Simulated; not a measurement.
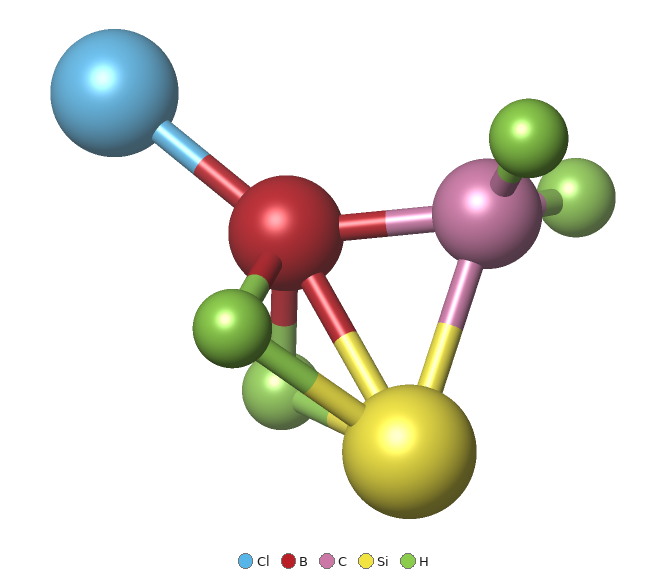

Every bond is drawn as one stick, whatever its order.

Computed geometry: PBE0-D4/def2-TZVP optimisation. No frequency run is at hand to confirm it as a minimum.

Description:

It has 8 atoms: 1 carbon, 4 hydrogen, 1 boron, 1 chlorine and 1 silicon (CH4BClSi). This geometry has Cs symmetry.

The parts below concern this one geometry. Atoms keep their numbers from picture to picture.

### Electronic properties

No frequency run is at hand to confirm it as a minimum. Properties computed with RKS PBE0-D4/def2-TZVPP.

Predict the main results.

- HOMO energy (Kohn–Sham orbital): −6.86 eV
- LUMO energy (Kohn–Sham orbital): −1.86 eV
- HOMO–LUMO gap: 5.00 eV
- dispersion correction: −15.3 kJ/mol

### Dipole moment

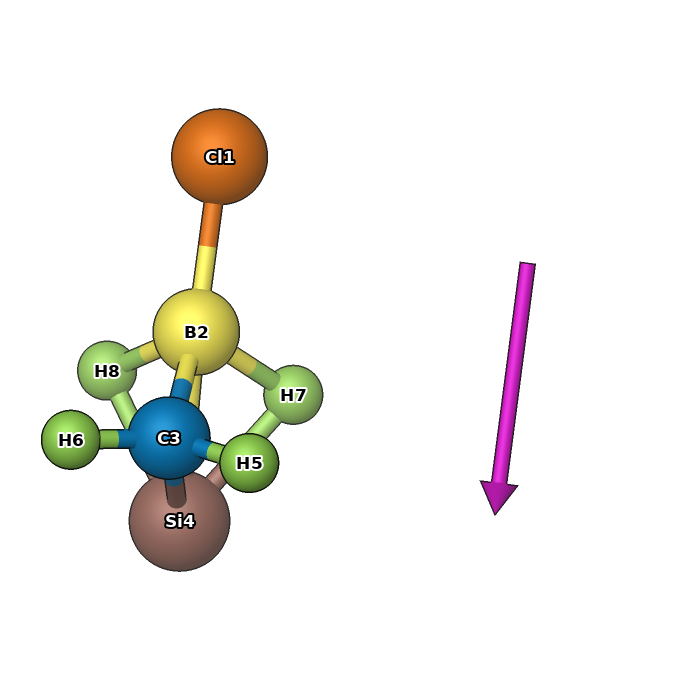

The arrow beside the molecule shows the direction of the dipole moment, from the negative to the positive end (its length means nothing). No frequency run is at hand to confirm it as a minimum. Method: RKS PBE0-D4/def2-TZVP.

> How large is the dipole moment?

1.62 D; it points from the side of Cl1 to the side of Si4 (the outermost atoms at the two ends).

### Charges

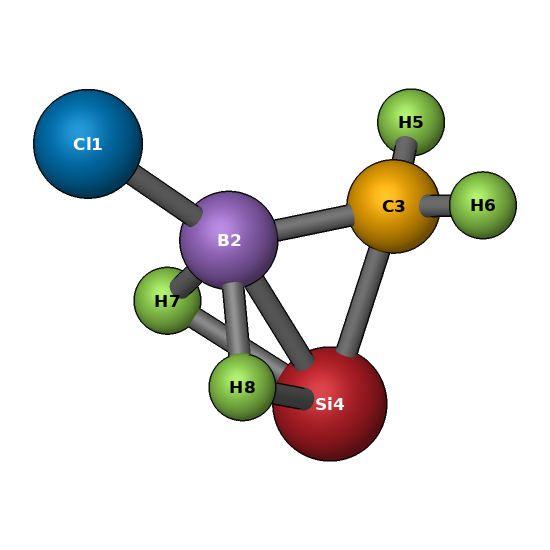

The questions are on Mulliken charges. No frequency run is at hand to confirm it as a minimum. Level of theory: RKS PBE0-D4/def2-TZVP.

> Which atom carries the highest charge (most positive or least negative)?

H5, H6 (0.13 e).

> And the lowest?

C3 (−0.33 e).

Give the Mulliken charges atom by atom.

```csv
atom,value (e)
Cl1,−0.13
B2,−0.07
C3,−0.33
Si4,0.04
H5,0.13
H6,0.13
H7,0.11
H8,0.11
```

Mulliken values depend strongly on the basis set and can even reverse the polarity of a bond.

Wall-clock times with 8 atoms in the input: PBE0-D4/def2-TZVPP, 3.3 s; PBE0-D4/def2-TZVP, 25 s. They ran on 2 threads of Arm Neoverse V1. Launch command: `dft run in.yaml --threads 2 --pin off --events-out ev --progress --plain --max-ram 4352MiB`. This isn't a like-for-like benchmark. The hosts were shared, so the times are rough. The program was a development build.
